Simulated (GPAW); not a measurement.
**Run report: GeNH₄, property calculation**

- system: GeNH₄, multiplicity 2
- method: HCTH407/dzp, UKS, scalar-relativistic datasets (GPAW 26.7.0)

Some settings of this run were made unusual or wrong on purpose. The geometry comes from this level: GFN2-xTB.

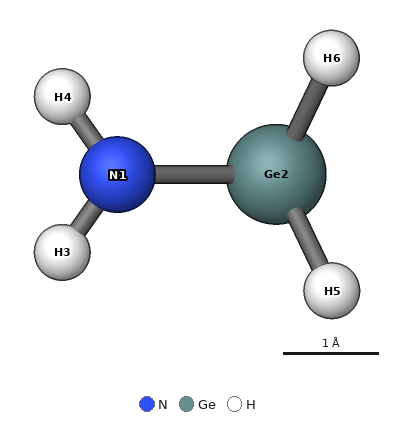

The structure (ball-and-stick view, seen on its broad side; atoms are numbered from 1 in the order of the input). Sticks mark near contacts. Bond lengths as drawn: Ge–H 1.56 to 1.57 Å, Ge–N 1.84 Å and H–N 1.01 Å.

Input (molecule_sp.py)
```python
import numpy as np
from ase.io import read
from ase.units import Debye
from gpaw import GPAW, setup_paths
from gpaw.atom.configurations import parameters
from gpaw.atom.generator import Generator

# Geometry
system = read('molecule.sdf')
system.center(vacuum=5.0)
system.set_initial_magnetic_moments([0.5, 0.5, 0.0, 0.0, 0.0, 0.0])

# Generate the setups first
for symbol in ['Ge', 'H', 'N']:
    Generator(symbol, xcname='HCTH407', scalarrel=True, nofiles=True, txt=None).run(**parameters[symbol])
setup_paths.insert(0, '.')

# Calculator
calc = GPAW(mode='lcao',
            basis='dzp',
            h=0.16,
            xc='HCTH407',
            occupations={'name': 'fermi-dirac', 'width': 0.0, 'fixmagmom': True},
            convergence={'energy': 0.5, 'density': 0.5, 'eigenstates': 1.0},
            maxiter=61,
            txt='-')
system.calc = calc

energy = system.get_potential_energy()
print(f'Energy = {energy:.5f} eV')
forces = system.get_forces()
print('Forces (eV/Ang)')
for symbol, f in zip(system.symbols, forces):
    print(f'{symbol:2} {f[0]:9.4f} {f[1]:9.4f} {f[2]:9.4f}')
dipole = system.get_dipole_moment() / Debye
print(f'Dipole: {np.linalg.norm(dipole):.3f} D')
```

File molecule.sdf
```

     RDKit          3D

  6  5  0  0  0  0  0  0  0  0999 V2000
    0.1158   -0.8360    0.1096 N   0  0  0  0  0  0  0  0  0  0  0  0
   -0.5659    0.8548   -0.1011 Ge  0  0  0  0  0  3  0  0  0  0  0  0
   -0.0356   -1.5155   -0.6219 H   0  0  0  0  0  0  0  0  0  0  0  0
    0.0034   -1.2941    1.0033 H   0  0  0  0  0  0  0  0  0  0  0  0
    0.2103    1.2325   -1.4079 H   0  0  0  0  0  0  0  0  0  0  0  0
    0.2720    1.5582    1.0179 H   0  0  0  0  0  0  0  0  0  0  0  0
  2  1  1  0
  3  1  1  0
  4  1  1  0
  5  2  1  0
  6  2  1  0
M  RAD  1   2   2
M  END
$$$$
```

Launch command:
```bash
python3 -u molecule_sp.py | tee molecule_sp.out
```

Output
```
__  _  _
 | _ |_)|_||  |
 |__||  | ||/\| - 26.7.0

units:  Angstrom and eV
cores:  1
OpenMP: False

Versions:
  Python: 3.12.14
  ASE:    3.29.0
  Numpy:  2.5.5
  Scipy:  1.18.1
  Libxc:  7.0.0

        _gpaw.cpython-312-x86_64-linux-gnu.so

Input parameters:
  mode=LCAO(),
  basis={'default': 'dzp'},
  convergence={'energy': 0.5, 'density': 0.5, 'eigenstates': 1.0},
  h=0.16,
  maxiter=61,
  occupations=Occupations(name='fermi-dirac', width=0.0, fixmagmom=True),
  xc=XC(name='HCTH407')
         .--------------------------.
        /|                          |
       / |                          |
      /  |                          |
     /   |                          |
    /    |                          |
   /     |                          |
  /      |                          |
 *       |                          |
 |       |          H               |
 |       |                          |
 |       |        He                |
 |       |         NH               |
 |       |        H                 |
 |       |                          |
 |       .--------------------------.
 |      /                          /
 |     /                          /
 |    /                          /
 |   /                          /
 |  /                          /
 | /                          /
 |/                          /
 *--------------------------*

Atoms  # Å, Bohr magnetons
|   | symbol |        x |        y |        z |    initial magnetic moments |
|---|--------|----------|----------|----------|-----------------------------|
| 0 |      N | 5.681700 | 5.679500 | 6.517500 | ( 0.0000,  0.0000,  0.5000) |
| 1 |     Ge | 5.000000 | 7.370300 | 6.306800 | ( 0.0000,  0.0000,  0.5000) |
| 2 |      H | 5.530300 | 5.000000 | 5.786000 | ( 0.0000,  0.0000,  0.0000) |
| 3 |      H | 5.569300 | 5.221400 | 7.411200 | ( 0.0000,  0.0000,  0.0000) |
| 4 |      H | 5.776200 | 7.748000 | 5.000000 | ( 0.0000,  0.0000,  0.0000) |
| 5 |      H | 5.837900 | 8.073700 | 7.425800 | ( 0.0000,  0.0000,  0.0000) |

Unit cell  # Å
| periodic |         x |         y |         z |   lengths |    angles |
|----------|-----------|-----------|-----------|-----------|-----------|
|       no | 10.837900 |  0.000000 |  0.000000 | 10.837900 | 90.000000 |
|       no |  0.000000 | 13.073700 |  0.000000 | 13.073700 | 90.000000 |
|       no |  0.000000 |  0.000000 | 12.425800 | 12.425800 | 90.000000 |

Number of symmetries: 1
Symmetry operations  # r_c * U_cc + t_c -> r_c
|   | kind |            matrix            |
|---|------|------------------------------|
| 0 |  E   |  1, 0, 0,  0, 1, 0,  0, 0, 1 |

BZ-sampling:
  Number of BZ points: 1
  Number of IBZ points: 1

  Monkhorst-Pack size: [1, 1, 1]
  Monkhorst-Pack shift: [0, 0, 0]

K-points  # in reciprocal-cell coordinates
|   |                                coordinates |     weight |
|---|--------------------------------------------|------------|
| 0 | (  0.00000000,   0.00000000,   0.00000000) | 1.00000000 |

basis functions: 46
Spin-components: 2 (collinear spins)
Bands:           12
Projectors:      22
Spin-degeneracy: 1
Datatype:        <class 'float'>

  Storage: CPU
  Wave functions: 8_832 bytes (8_832 per core)

Parallelization:
  kpt:    1
  domain: 1
  band:   1

Density:
  Valence electrons: 13.0
  Components: 2
  Grid points: [68 80 76]
  Charge: 0.0  # |e|

Potential:
  Grid points: [68 80 76]

species:
  N:
    name:    Nitrogen
    Z:       7.0
    valence: 5
    core:    2
    charge:  0.0  # [|e|]
    file:    N.HCTH407
    compensation charges:
      type: gauss
      rc: 0.18  # [Å]
      lmax: 2
    cutoffs:
      filter: 1.11  # [Å]
      core: 0.96  # [Å]
    projectors
    | kind |    occ | energy [eV] | rcut [Å] |
    |------|--------|-------------|----------|
    |   2s |  2.000 |     -18.974 |    0.603 |
    |   2p |  3.000 |      -7.299 |    0.529 |
    |    s |        |       8.238 |    0.603 |
    |    p |        |      19.912 |    0.529 |
    |    d |        |       0.000 |    0.577 |

    LCAO basis set for N:
      Name: dzp
      File: N.dzp.basis.gz
      Number of radial functions: 5
      Number of spherical harmonics: 13
        l=0, rc=4.8594 Bohr: 2s-sz confined orbital
        l=1, rc=6.0625 Bohr: 2p-sz confined orbital
        l=0, rc=2.6094 Bohr: 2s-dz split-valence wave
        l=1, rc=3.2656 Bohr: 2p-dz split-valence wave
        l=2, rc=6.0625 Bohr: d-type Gaussian polarization
      Number of RI-basis functions 0

  Ge:
    name:    Germanium
    Z:       32.0
    valence: 4
    core:    28
    charge:  0.0  # [|e|]
    file:    Ge.HCTH407
    compensation charges:
      type: gauss
      rc: 0.32  # [Å]
      lmax: 2
    cutoffs:
      filter: 1.77  # [Å]
      core: 3.42  # [Å]
    projectors
    | kind |    occ | energy [eV] | rcut [Å] |
    |------|--------|-------------|----------|
    |   4s |  2.000 |     -11.866 |    1.005 |
    |   4p |  2.000 |      -4.016 |    1.005 |
    |    s |        |      15.345 |    1.005 |
    |    p |        |      23.195 |    1.005 |
    |    d |        |       0.000 |    1.005 |

    LCAO basis set for Ge:
      Name: dzp
      File: Ge.dzp.basis.gz
      Number of radial functions: 5
      Number of spherical harmonics: 13
        l=0, rc=6.6406 Bohr: 4s-sz confined orbital
        l=1, rc=8.9688 Bohr: 4p-sz confined orbital
        l=0, rc=3.7500 Bohr: 4s-dz split-valence wave
        l=1, rc=5.3281 Bohr: 4p-dz split-valence wave
        l=2, rc=8.9688 Bohr: d-type Gaussian polarization
      Number of RI-basis functions 0

  H:
    name:    Hydrogen
    Z:       1.0
    valence: 1
    core:    0
    charge:  0.0  # [|e|]
    file:    H.HCTH407
    compensation charges:
      type: gauss
      rc: 0.15  # [Å]
      lmax: 2
    cutoffs:
      filter: 0.85  # [Å]
      core: 0.53  # [Å]
    projectors
    | kind |    occ | energy [eV] | rcut [Å] |
    |------|--------|-------------|----------|
    |   1s |  1.000 |      -6.756 |    0.476 |
    |    s |        |      20.455 |    0.476 |
    |    p |        |       0.000 |    0.476 |

    LCAO basis set for H:
      Name: dzp
      File: H.dzp.basis.gz
      Number of radial functions: 3
      Number of spherical harmonics: 5
        l=0, rc=6.4219 Bohr: 1s-sz confined orbital
        l=0, rc=3.6094 Bohr: 1s-dz split-valence wave
        l=1, rc=6.4219 Bohr: p-type Gaussian polarization
      Number of RI-basis functions 0

Reference energy: -58669.788334  # eV

eigensolver:
  <gpaw.new.lcao.eigensolver.LCAOEigensolver object at 0x7d7d07ab2480>
density mixing:
  MSR1-Mixer
  Pratt-step length: 0.05
  Maximum mixing coefficient: 0.75
  Old densities: 10
  SVD Regularization: 0.005
  Good broyden scale: 1.0
  Trust region scale: 1.0
  Backstep threshold: 4.0
  History deletion threshold: 6.0
  Fourier metric: weight=20.0, sigma=0.015

occupation numbers:
  Fixed magnetic moment: 1.000
  # Zero width

FastPoissonSolver using
    Stencil: 6*3+1=19 point O(h^6) finite-difference Laplacian
    FFT axes: []
    FST axes: [np.int64(0), np.int64(2), np.int64(1)]

xc functional:
  name: HCTH407 with 2 nearest neighbor stencil
interpolation: tri-quintic # 5. degree polynomial

         .--------------------------.
        /|                          |
       / |                          |
      /  |                          |
     /   |                          |
    /    |                          |
   /     |                          |
  /      |                          |
 *       |                          |
 |       |          H               |
 |       |                          |
 |       |        He                |
 |       |         NH               |
 |       |        H                 |
 |       |                          |
 |       .--------------------------.
 |      /                          /
 |     /                          /
 |    /                          /
 |   /                          /
 |  /                          /
 | /                          /
 |/                          /
 *--------------------------*

Atoms  # Å, Bohr magnetons
|   | symbol |        x |        y |        z |    initial magnetic moments |
|---|--------|----------|----------|----------|-----------------------------|
| 0 |      N | 5.681700 | 5.679500 | 6.517500 | ( 0.0000,  0.0000,  0.5000) |
| 1 |     Ge | 5.000000 | 7.370300 | 6.306800 | ( 0.0000,  0.0000,  0.5000) |
| 2 |      H | 5.530300 | 5.000000 | 5.786000 | ( 0.0000,  0.0000,  0.0000) |
| 3 |      H | 5.569300 | 5.221400 | 7.411200 | ( 0.0000,  0.0000,  0.0000) |
| 4 |      H | 5.776200 | 7.748000 | 5.000000 | ( 0.0000,  0.0000,  0.0000) |
| 5 |      H | 5.837900 | 8.073700 | 7.425800 | ( 0.0000,  0.0000,  0.0000) |

Unit cell  # Å
| periodic |         x |         y |         z |   lengths |    angles |
|----------|-----------|-----------|-----------|-----------|-----------|
|       no | 10.837900 |  0.000000 |  0.000000 | 10.837900 | 90.000000 |
|       no |  0.000000 | 13.073700 |  0.000000 | 13.073700 | 90.000000 |
|       no |  0.000000 |  0.000000 | 12.425800 | 12.425800 | 90.000000 |

Number of symmetries: 1
Symmetry operations  # r_c * U_cc + t_c -> r_c
|   | kind |            matrix            |
|---|------|------------------------------|
| 0 |  E   |  1, 0, 0,  0, 1, 0,  0, 0, 1 |

BZ-sampling:
  Number of BZ points: 1
  Number of IBZ points: 1

  Monkhorst-Pack size: [1, 1, 1]
  Monkhorst-Pack shift: [0, 0, 0]

K-points  # in reciprocal-cell coordinates
|   |                                coordinates |     weight |
|---|--------------------------------------------|------------|
| 0 | (  0.00000000,   0.00000000,   0.00000000) | 1.00000000 |

basis functions: 46
Spin-components: 2 (collinear spins)
Bands:           12
Projectors:      22
Spin-degeneracy: 1
Datatype:        <class 'float'>

  Storage: CPU
  Wave functions: 8_832 bytes (8_832 per core)

Parallelization:
  kpt:    1
  domain: 1
  band:   1

Density:
  Valence electrons: 13.0
  Components: 2
  Grid points: [68 80 76]
  Charge: 0.0  # |e|

Potential:
  Grid points: [68 80 76]

species:
  N:
    name:    Nitrogen
    Z:       7.0
    valence: 5
    core:    2
    charge:  0.0  # [|e|]
    file:    N.HCTH407
    compensation charges:
      type: gauss
      rc: 0.18  # [Å]
      lmax: 2
    cutoffs:
      filter: 1.11  # [Å]
      core: 0.96  # [Å]
    projectors
    | kind |    occ | energy [eV] | rcut [Å] |
    |------|--------|-------------|----------|
    |   2s |  2.000 |     -18.974 |    0.603 |
    |   2p |  3.000 |      -7.299 |    0.529 |
    |    s |        |       8.238 |    0.603 |
    |    p |        |      19.912 |    0.529 |
    |    d |        |       0.000 |    0.577 |

    LCAO basis set for N:
      Name: dzp
      File: N.dzp.basis.gz
      Number of radial functions: 5
      Number of spherical harmonics: 13
        l=0, rc=4.8594 Bohr: 2s-sz confined orbital
        l=1, rc=6.0625 Bohr: 2p-sz confined orbital
        l=0, rc=2.6094 Bohr: 2s-dz split-valence wave
        l=1, rc=3.2656 Bohr: 2p-dz split-valence wave
        l=2, rc=6.0625 Bohr: d-type Gaussian polarization
      Number of RI-basis functions 0

  Ge:
    name:    Germanium
    Z:       32.0
    valence: 4
    core:    28
    charge:  0.0  # [|e|]
    file:    Ge.HCTH407
    compensation charges:
      type: gauss
      rc: 0.32  # [Å]
      lmax: 2
    cutoffs:
      filter: 1.77  # [Å]
      core: 3.42  # [Å]
    projectors
    | kind |    occ | energy [eV] | rcut [Å] |
    |------|--------|-------------|----------|
    |   4s |  2.000 |     -11.866 |    1.005 |
    |   4p |  2.000 |      -4.016 |    1.005 |
    |    s |        |      15.345 |    1.005 |
    |    p |        |      23.195 |    1.005 |
    |    d |        |       0.000 |    1.005 |

    LCAO basis set for Ge:
      Name: dzp
      File: Ge.dzp.basis.gz
      Number of radial functions: 5
      Number of spherical harmonics: 13
        l=0, rc=6.6406 Bohr: 4s-sz confined orbital
        l=1, rc=8.9688 Bohr: 4p-sz confined orbital
        l=0, rc=3.7500 Bohr: 4s-dz split-valence wave
        l=1, rc=5.3281 Bohr: 4p-dz split-valence wave
        l=2, rc=8.9688 Bohr: d-type Gaussian polarization
      Number of RI-basis functions 0

  H:
    name:    Hydrogen
    Z:       1.0
    valence: 1
    core:    0
    charge:  0.0  # [|e|]
    file:    H.HCTH407
    compensation charges:
      type: gauss
      rc: 0.15  # [Å]
      lmax: 2
    cutoffs:
      filter: 0.85  # [Å]
      core: 0.53  # [Å]
    projectors
    | kind |    occ | energy [eV] | rcut [Å] |
    |------|--------|-------------|----------|
    |   1s |  1.000 |      -6.756 |    0.476 |
    |    s |        |      20.455 |    0.476 |
    |    p |        |       0.000 |    0.476 |

    LCAO basis set for H:
      Name: dzp
      File: H.dzp.basis.gz
      Number of radial functions: 3
      Number of spherical harmonics: 5
        l=0, rc=6.4219 Bohr: 1s-sz confined orbital
        l=0, rc=3.6094 Bohr: 1s-dz split-valence wave
        l=1, rc=6.4219 Bohr: p-type Gaussian polarization
      Number of RI-basis functions 0

Reference energy: -58669.788334  # eV

eigensolver:
  <gpaw.new.lcao.eigensolver.LCAOEigensolver object at 0x7d7d07724650>
density mixing:
  MSR1-Mixer
  Pratt-step length: 0.05
  Maximum mixing coefficient: 0.75
  Old densities: 10
  SVD Regularization: 0.005
  Good broyden scale: 1.0
  Trust region scale: 1.0
  Backstep threshold: 4.0
  History deletion threshold: 6.0
  Fourier metric: weight=20.0, sigma=0.015

occupation numbers:
  Fixed magnetic moment: 1.000
  # Zero width

FastPoissonSolver using
    Stencil: 6*3+1=19 point O(h^6) finite-difference Laplacian
    FFT axes: []
    FST axes: [np.int64(0), np.int64(2), np.int64(1)]

xc functional:
  name: HCTH407 with 2 nearest neighbor stencil
interpolation: tri-quintic # 5. degree polynomial

Initialization done in: 9.478 s

convergence criteria:
- Maximum [total energy] change in last 3 cyles: 0.5 eV / valence electron
- Maximum integral of absolute [dens]ity change: 0.5 electrons / valence electron
- Maximum integral of absolute [eigenst]ate change: 1 eV^2 / valence electron
maximum number of iterations: 61

SCF iterations
|iter     |     time |      energy | eigst |  dens |  magmom |
|---------|----------|-------------|-------|-------|---------|
|iter:   1| 00:00:09 |  -25.651403 |      c|       |  +0.9993|
|iter:   2| 00:00:12 |  -25.150322 |      c| -0.48c|  +0.9994|
|iter:   3| 00:00:14 |  -23.796901c|      c| -0.52c|  +0.9997|

Converged in 3 steps
SCF loop duration: 4.752 s (1.584 s/step)
Energy contributions relative to reference atoms: (reference = -58669.788334)

Energy contributions:
  Kinetic:          30.449244
  Coulomb:         -34.658835
  Zero:              2.610752
  External:          0.000000
  Xc:              -22.198061
  Entropy:           0.000000
  Spinorbit:         0.000000
  ----------------------------
  Free energy:     -23.796901
  Extrapolated:    -23.796901

dipole moment: (-0.220514, -0.118445, 0.022074)  # |e|*Ang

Total magnetic moment: (0.000000, 0.000000, 0.999725)

Local magnetic moments
|        x |        y |         z |
|----------|----------|-----------|
| 0.000000 | 0.000000 |  0.122792 |  # N    0
| 0.000000 | 0.000000 |  0.168668 |  # Ge   1
| 0.000000 | 0.000000 | -0.002399 |  # H    2
| 0.000000 | 0.000000 | -0.002406 |  # H    3
| 0.000000 | 0.000000 |  0.014973 |  # H    4
| 0.000000 | 0.000000 |  0.014982 |  # H    5

Fermi levels: -2.116, -4.500
Eigenvalues  # (at kpt = [0.000, 0.000, 0.000])
| band index |      eig [eV] | occ [0-1] |      eig [eV] | occ [0-1] |
|------------|---------------|-----------|---------------|-----------|
|          0 |       -21.695 |     1.000 |       -21.233 |     1.000 |
|          1 |       -14.054 |     1.000 |       -13.590 |     1.000 |
|          2 |       -12.462 |     1.000 |       -12.157 |     1.000 |
|          3 |        -9.458 |     1.000 |        -9.040 |     1.000 |
|          4 |        -8.380 |     1.000 |        -8.078 |     1.000 |
|          5 |        -7.485 |     1.000 |        -6.815 |     1.000 |
|          6 |        -4.948 |     1.000 |        -4.053 |     0.000 |
|          7 |        -0.180 |     0.000 |         0.011 |     0.000 |
|          8 |         0.832 |     0.000 |         1.055 |     0.000 |
|          9 |         1.663 |     0.000 |         1.562 |     0.000 |
|         10 |         2.287 |     0.000 |         2.355 |     0.000 |
|         11 |         2.950 |     0.000 |         2.991 |     0.000 |

Gap: 3.873 eV
Transition (v -> c):
  (s=1, k=0, n=6, [0.00, 0.00, 0.00]) -> (s=0, k=0, n=7, [0.00, 0.00, 0.00])
No difference between direct/indirect transitions
vacuum-level: 0.000  # V
Energy = -23.79690 eV

Forces  # eV/Ang
|        x |        y |        z |
|----------|----------|----------|
|  0.00341 | -1.44043 |  0.26507 |  # N    0
|  2.86295 | -0.43916 | -0.02774 |  # Ge   1
| -0.25243 | -1.37240 | -1.55872 |  # H    2
| -0.15872 | -0.88932 |  1.83917 |  # H    3
|  0.60606 |  0.45240 | -1.23619 |  # H    4
|  0.67237 |  0.76510 |  1.05723 |  # H    5

Force computation time: 0.347  # s
Forces (eV/Ang)
N     0.0034   -1.4404    0.2651
Ge    2.8629   -0.4392   -0.0277
H    -0.2524   -1.3724   -1.5587
H    -0.1587   -0.8893    1.8392
H     0.6061    0.4524   -1.2362
H     0.6724    0.7651    1.0572
Dipole: 1.207 D
```

Outcome

| quantity | value |
| --- | --- |
| outcome | converged |
| energy relative to the program's reference atoms | −23.7969 eV |
| basis functions | 46 |
| largest force | 2.897 eV/Å |
| dipole moment | 1.21 D |
| hardware | 1 thread of Intel Xeon (Granite Rapids), 12 GiB of memory available, shared host |
| wall time | 16 s |
| peak memory | 1.4 GiB |

Some settings of this run were drawn to be unusual or wrong (conv set to {"energy": 0.5, "density": 0.5, "eigenstates": 1.0}). It converged; results that depend on the unusual settings are not reference values. Further notes kept with the run: datasets made with stock radii, not tested.
